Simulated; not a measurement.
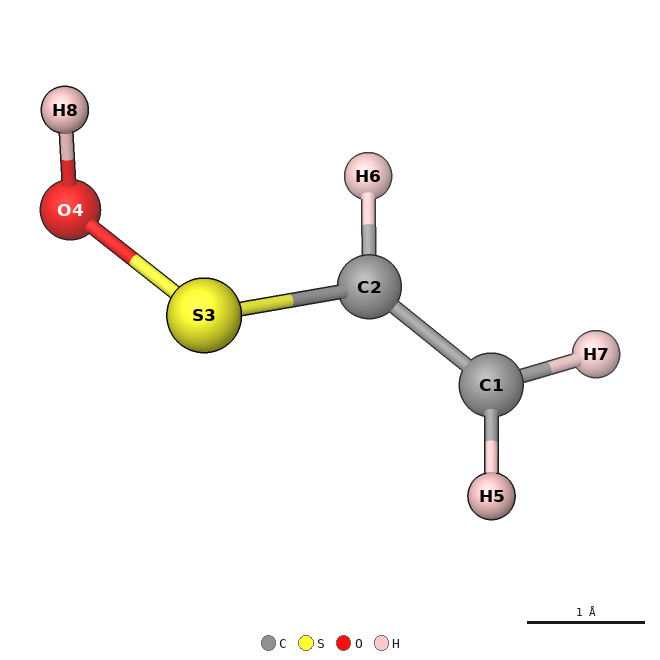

Orthographic view. Depth is shown by fading: the farther an atom, the more it takes the colour of the background. The geometry was computed by an optimisation with PBE-D4/def2-SVP. No frequency run is at hand to confirm it as a minimum.

Write a Z-matrix (Å, degrees) in the order of the atom numbers, with these reference atoms: 2 to 1; 3 to 2, 1; 4 to 3, 2, 1; 5 to 1, 2, 3; 6 to 2, 1, 5; 7 to 1, 5, 2; 8 to 4, 3, 2.

```
C  
C    1   1.349
S    2   1.756   1   124.0
O    3   1.701   2   100.8   1  -155.9
H    1   1.101   2   122.2   3     4.6
H    2   1.105   1   122.3   5  -179.1
H    1   1.100   5   117.6   2   178.4
H    4   0.979   3   105.3   2   -98.4
```

The calculation behind this (8 atoms in its input) took 27 s on 2 threads of Arm Neoverse V2. The host was shared, so the time is rough. The program was a development build.
